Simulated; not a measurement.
C₂H₃BrFSi (SMILES C=C[Si](F)Br) (doublet)

```xyz
8

C     0.2612    2.9903    0.3515
C     0.5043    1.6756    0.2721
Br   -2.7737    1.1334    0.8153
F    -0.5846   -0.8923   -0.2190
Si   -0.6846    0.3591    0.8164
H    -0.7058    3.3794    0.6887
H     1.0163    3.7316    0.0689
H     1.4906    1.3291   -0.0642
```

Geometry: PBE0-D3(BJ)/def2-SVP.

Computed with isolated molecule in a Gaussian basis; Kohn-Sham density functional theory, functional PBE0.

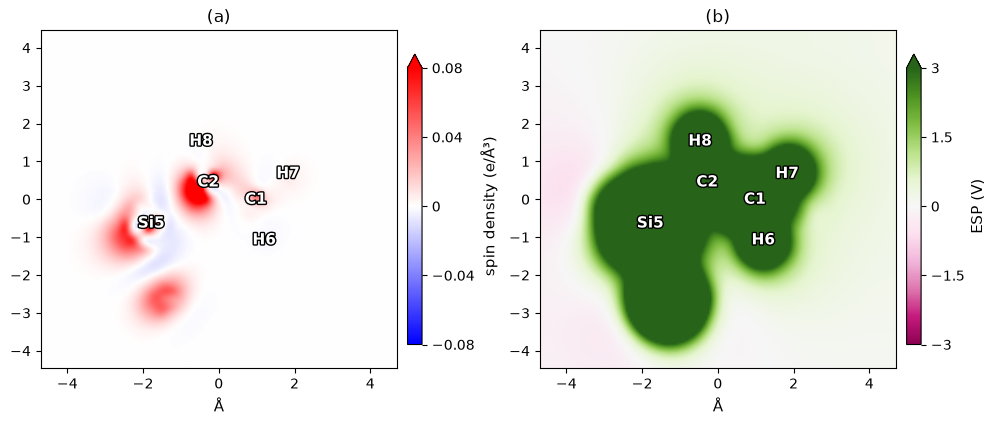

Figure 1. (a) spin density; (b) molecular electrostatic potential on the plane of atoms H6, C1 and H7.

> Describe what can be read from this map.

The plane passes through C, Si and H nuclei.
The unpaired spin (1 electron) lies mostly on Si5 (about 0.7), Br3 (about 0.1) and C1 (about 0.1), in electrons by Hirshfeld's partition.
In this plane, outside the dense part of the molecule, the potential is most negative (−0.5 V) near F4, which lies off the plane.

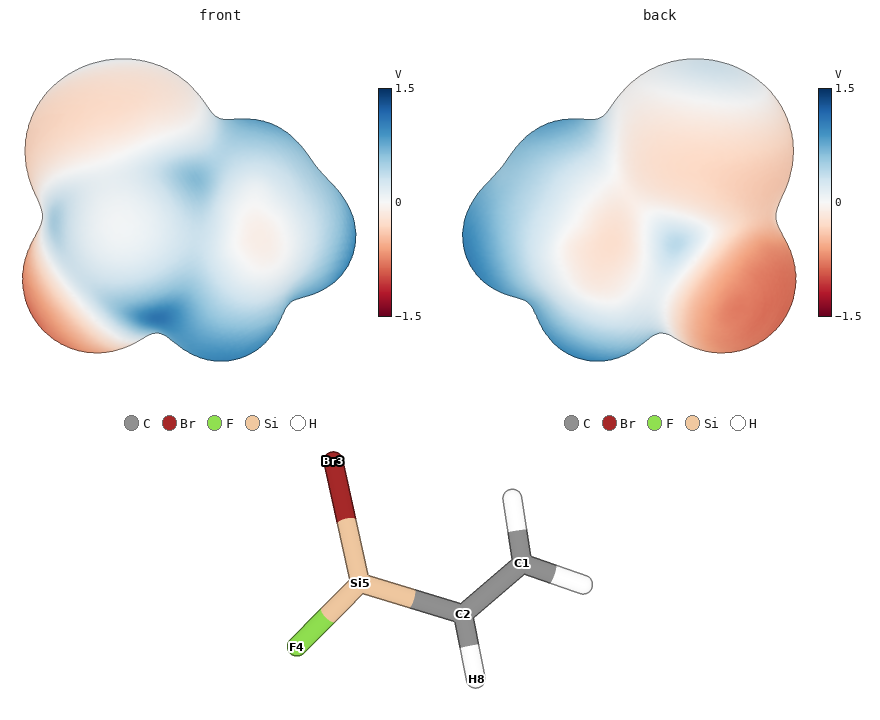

Figure 2. The molecular electrostatic potential painted on the density surface at 0.001 e/bohr³, seen from the front and from behind; red is negative and blue positive. The bare structure is drawn below in the same view.

> Where is the surface potential most negative and most positive?

The most negative region (about −0.8 V, or −18 kcal/mol for a unit charge) lies over F4, the most positive (about +1.0 V, or +23 kcal/mol for a unit charge) over Si5, H7 and H8. Br3 shows a σ-hole: about +0.3 V at the tip opposite its bond, against about −0.2 V on its flanks.

> What dipole moment does the calculation give?

Its dipole moment is 2.31 D.

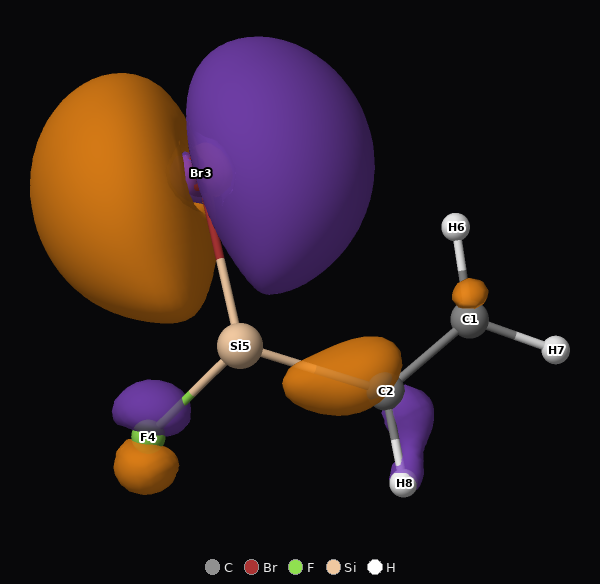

Figure 3. The HOMO−1 (β) at ±0.08 Å⁻³ᐟ² (orange and purple are the two phases), seen across its widest extent.

> What is the character of this orbital?

It lies mainly on Br3 (about 90 %); largely a lone pair of Br3. Its energy is −8.91 eV.

The run behind this (8 atoms in its input) took 18 s of wall time on 2 threads of Arm Neoverse V2. Command: `dft run input.yaml --threads 2 --pin off --max-ram 4350MiB --events-out events.jsonl --progress --plain --runs-dir runs`. The host was shared, and the program was a development build.
